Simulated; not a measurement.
# AlHBr: geometry relaxation

- system: AlHBr, multiplicity 2
- method: UKS wB97X-V/def2-TZVP

Figures and captions count atoms from 1; the log counts them from 0 in places.

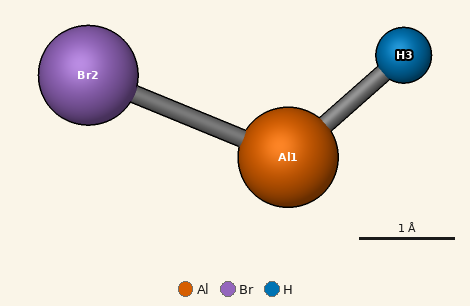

The structure as given in the input (ball-and-stick view, seen on its broad side; atoms are numbered from 1 in the order of the input). Sticks mark near contacts.

## The input
```yaml
crystal:
  periodic: [false, false, false]
  atoms:
    - { symbol: Al, position_ang: [-0.399233, -0.589086, -0.278795] }
    - { symbol: Br, position_ang: [1.553476, -0.137086, 0.835754] }
    - { symbol: H, position_ang: [-1.317583, 0.696522, -0.649349] }
magnetization:
  spin_polarized: true
  initial_magnetization: 1
basis:
  gaussian: { orbitals: def2-TZVP }
hamiltonian:
  xc: { name: wB97X-V }
output:
  forces: true
relax:
  f_tol: 0.003
  max_steps: 120
```

Machine: 1 thread of Arm Neoverse N1, 98 GiB of memory available, shared host.

Launched with:
```bash
dft run input.yaml --threads 1 --pin off --max-ram 2560MiB --backend cpu --events-out ev --progress --plain --runs-dir out
```

## Output
```
The last accepted step is kept in [file] (removed where the run ends without a failure and the disk answers)
Engine: dft, aarch64-unknown-linux-gnu
Functional definition: wB97X-V
  parameter omega = 0.3/bohr
  parameter cx = 0.167
  parameter cx1 = 0.603
  parameter cx2 = 1.194
  parameter css0 = 0.556
  parameter css1 = -0.257
  parameter cos0 = 1.219
  parameter cos1 = -1.850
  parameter b = 6.0
  parameter c = 0.01
  exchange = spin_sum(e_x_unif_sr(omega)*poly(b97_u_x, 1 - cx, cx1, cx2)) + cx*exact_x_sr(omega) + exact_x_lr(omega)
  correlation = spin_sum(e_c_pw_same_spin*poly(b97_u_same, css0, css1))
      + integral(e_c_pw_opposite_spin*poly(b97_u_opposite, cos0, cos1)) + vv10(b, c)
716 factors; their error is unknown
164 factors; integrals over basis functions are off by at most 1.8e-5 eV
mean field evaluation 1: about -76651.4383 eV, gradient 8.3e0 eV
mean field evaluation 2: about -76651.9945 eV, gradient 4.9e0 eV
mean field evaluation 4: about -76652.1544 eV, gradient 6.0e-1 eV
mean field evaluation 8: about -76652.4553 eV, gradient 5.2e-2 eV
mean field evaluation 16: about -76652.4553 eV, gradient 1.8e-4 eV
mean field -76652.45533958 eV, -2816.9257768291 hartree, gradient 1.4e-5 eV, S^2 0.753535; 0 other end points of the search recorded, 0 dependent functions left out
the calculation of the forces begins
reference -76652.45533888 eV, -2816.9257768034 hartree; 25, 24 occupied and 66, 67 virtual orbitals, 716 factors
relax step   1: F+E_penalty+E_count = -76652.45533958 eV  Δ(F+E_penalty+E_count) = +0.000e0 eV  max|allowed force component| = 2.794e-1 eV/Å  Δτ_max = 0.0000 Å  (35 SCF iters, accepted)
these checks for a lower state are left out or cut short: starts, cluster_reference, orbital_swaps, neighbouring_geometries, increment
716 factors; their error is unknown
164 factors; integrals over basis functions are off by at most 1.8e-5 eV
mean field -76652.46199550 eV, -2816.9260214296 hartree, gradient 1.9e-5 eV, S^2 0.753270; 0 other end points of the search recorded, 0 dependent functions left out
the calculation of the forces begins
reference -76652.46199482 eV, -2816.9260214047 hartree; 25, 24 occupied and 66, 67 virtual orbitals, 716 factors
relax step   2: F+E_penalty+E_count = -76652.46199550 eV  Δ(F+E_penalty+E_count) = -6.656e-3 eV  max|allowed force component| = 4.493e-2 eV/Å  Δτ_max = 0.0218 Å  (38 SCF iters, accepted)
these checks for a lower state are left out or cut short: starts, cluster_reference, orbital_swaps, neighbouring_geometries, increment
716 factors; their error is unknown
164 factors; integrals over basis functions are off by at most 1.8e-5 eV
mean field evaluation 32: about -76652.4621 eV, gradient 3.8e-5 eV
mean field -76652.46210950 eV, -2816.9260256192 hartree, gradient 1.8e-5 eV, S^2 0.753225; 0 other end points of the search recorded, 0 dependent functions left out
the calculation of the forces begins
reference -76652.46210883 eV, -2816.9260255945 hartree; 25, 24 occupied and 66, 67 virtual orbitals, 716 factors
relax step   3: F+E_penalty+E_count = -76652.46210950 eV  Δ(F+E_penalty+E_count) = -1.140e-4 eV  max|allowed force component| = 3.114e-3 eV/Å  Δτ_max = 0.0035 Å  (40 SCF iters, accepted)
these checks for a lower state are left out or cut short: starts, cluster_reference, orbital_swaps, neighbouring_geometries, increment
716 factors; their error is unknown
164 factors; integrals over basis functions are off by at most 1.8e-5 eV
mean field -76652.46211093 eV, -2816.9260256717 hartree, gradient 1.8e-5 eV, S^2 0.753228; 0 other end points of the search recorded, 0 dependent functions left out
the calculation of the forces begins
reference -76652.46211026 eV, -2816.9260256470 hartree; 25, 24 occupied and 66, 67 virtual orbitals, 716 factors
relax step   4: F+E_penalty+E_count = -76652.46211093 eV  Δ(F+E_penalty+E_count) = -1.430e-6 eV  max|allowed force component| = 1.514e-4 eV/Å  Δτ_max = 0.0006 Å  (38 SCF iters, accepted)
716 factors; their error is unknown
164 factors; integrals over basis functions are off by at most 1.8e-5 eV
mean field evaluation 64: about -76652.4621 eV, gradient 1.6e-3 eV
```

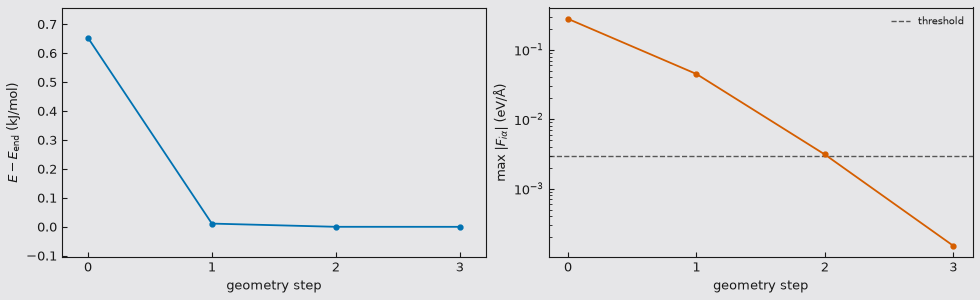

Progress of the relaxation, step by step (the first geometry is step 0 here and step 1 in the log).

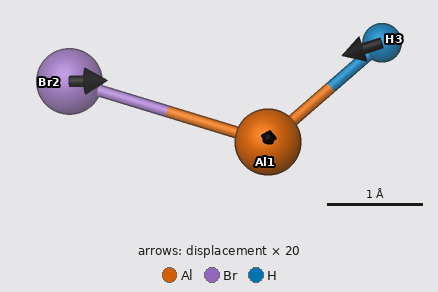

The starting structure with the displacements as black arrows, magnified 20 times (ball-and-stick view, seen at a tilt). The two geometries are laid on each other by the best rigid fit. The largest move after the best rigid fit is that of H3, 0.023 Å. Largest moves by element: H 0.023 Å, Br 0.021 Å, Al 0.007 Å. Among the contacts that change: Al1–H3 1.623 → 1.597 Å, Al1–Br2 2.293 → 2.272 Å. Over 3 geometry steps the energy falls by 0.65 kJ/mol. Largest force component: 0.28 eV/Å at the start, 0.00015 eV/Å at the end. (Atoms are counted from 1 in the order of the input.)

```
mean field -76652.46211093 eV, -2816.9260256717 hartree, gradient 1.8e-5 eV, S^2 0.753228; 1 other end points of the search recorded, 0 dependent functions left out
the calculation of the forces begins
reference -76652.46211026 eV, -2816.9260256470 hartree; 25, 24 occupied and 66, 67 virtual orbitals, 716 factors
Total energy: -76652.46211026 eV, -2816.9260256470 hartree
Atom 0 at    -0.399279    -0.581985    -0.278092 Å, force    -0.000074     0.000009    -0.000040 eV/Å
Atom 1 at     1.535370    -0.134040     0.826162 Å, force     0.000151    -0.000013     0.000081 eV/Å
Atom 2 at    -1.299430     0.686375    -0.640459 Å, force    -0.000077     0.000004    -0.000042 eV/Å
Dipole moment:    -0.255983    -0.130606    -0.153424 e Å
```

## Trajectory as extended XYZ (Å, eV, eV/Å), 4 frames, from step=1 to step=4
```
3
Properties=species:S:1:pos:R:3:forces:R:3 step=1 energy=-76652.45534
Al   -0.3992   -0.5891   -0.2788    0.0415   0.2794   0.0513
Br    1.5535   -0.1371    0.8358   -0.2195  -0.0442  -0.1246
H    -1.3176    0.6965   -0.6493    0.1781  -0.2352   0.0733
3
Properties=species:S:1:pos:R:3:forces:R:3 step=2 energy=-76652.46200
Al   -0.3999   -0.5848   -0.2787    0.0044   0.0449   0.0070
Br    1.5360   -0.1331    0.8266   -0.0231  -0.0096  -0.0136
H    -1.2995    0.6882   -0.6403    0.0187  -0.0354   0.0066
3
Properties=species:S:1:pos:R:3:forces:R:3 step=3 energy=-76652.46211
Al   -0.3991   -0.5815   -0.2779   -0.0006  -0.0031  -0.0007
Br    1.5357   -0.1344    0.8263    0.0001   0.0012   0.0002
H    -1.2999    0.6862   -0.6408    0.0005   0.0019   0.0005
3
Properties=species:S:1:pos:R:3:forces:R:3 step=4 energy=-76652.46211
Al   -0.3993   -0.5820   -0.2781   -0.0001   0.0000   0.0000
Br    1.5354   -0.1340    0.8262    0.0002   0.0000   0.0001
H    -1.2994    0.6864   -0.6405   -0.0001   0.0000   0.0000
```

## Summary

- outcome: converged
- total energy: −76652.4621 eV
- mean-field energy: −76652.4621 eV
- ⟨S²⟩: 0.753
- largest force (length of the vector) at the end: under 0.001 eV/Å
- wall time: 96 s
- peak memory: 0.29 GiB
